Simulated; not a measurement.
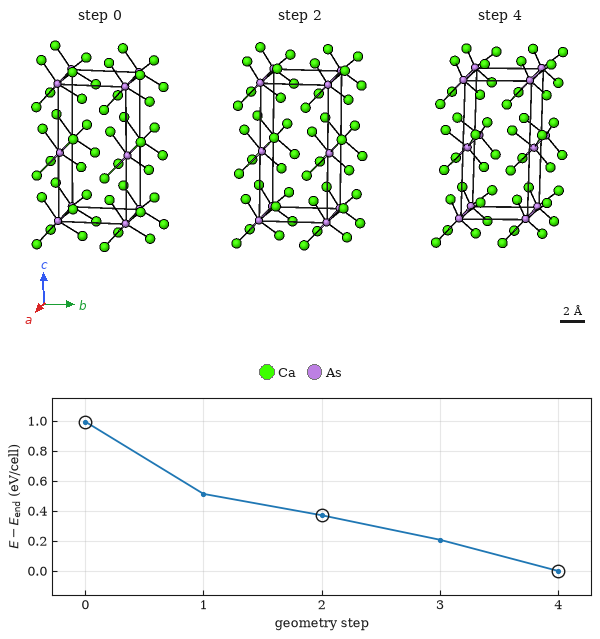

Frames of a relaxation of crystalline Ca4As (a generated structure, set up in P1) (coarse preliminary run), marked on the history of the run. A ball-and-stick model of the cell of the calculation, reduced to other axes, seen slightly off an axis. Lengths and directions refer to the drawn axes.

These are results of DFT PBE, scalar-relativistic, plane waves, PAW, not measurements. (plane-wave cutoff 420 eV; k-point mesh 4 × 4 × 2; occupations gaussian; smearing width 0.2 eV; no spin polarisation; cell and atoms relaxed; force threshold 0.025 eV/Å; at most 60 steps)

Q: Describe the path.

A: The run was cut off at its time limit before the relaxation converged, so the last structure is only a point on the way. The largest move relative to the cell is that of a Ca atom, 0.68 Å roughly along [2 −3 0]. Largest moves by element: Ca 0.68 Å, As 0.36 Å. The drawn cell changes as follows: a 5.869 → 5.646 Å (−3.8 %), b 5.917 → 5.855 Å (−1.0 %), c 12.037 → 12.265 Å (+1.9 %), α 89.6° → 85.0°, β 89.0° → 86.0°, γ 89.1° → 86.3°; the volume changes by −3.7 %. Some distances before and after: As–Ca 3.130 → 2.735 Å, As–Ca 2.580 → 2.807 Å, As–Ca 2.977 → 2.803 Å, As–Ca 2.956 → 2.782 Å. Bond angles that change, for instance: Ca–As–Ca 116.7° → 145.4°, Ca–As–Ca 103.3° → 81.5°, Ca–As–Ca 113.3° → 132.8°. The space group stays P1 (No. 1). The energy falls by 0.995 eV per cell of the calculation in 4 geometry steps. The largest force component goes from 1.3 to 0.96 eV/Å. Pressure: 0.14 GPa at the start and −0.07 GPa at the end. Cost: 6.5 min on 1 thread of Arm Neoverse V1 (shared host), peak memory 0.72 GiB. From step 0 to 2: Ca atoms move most (0.32 Å), energy −0.624 eV per cell of the calculation. From step 2 to 4: a Ca atom moves most (0.37 Å), volume −3.6 %, energy −0.371 eV per cell of the calculation.
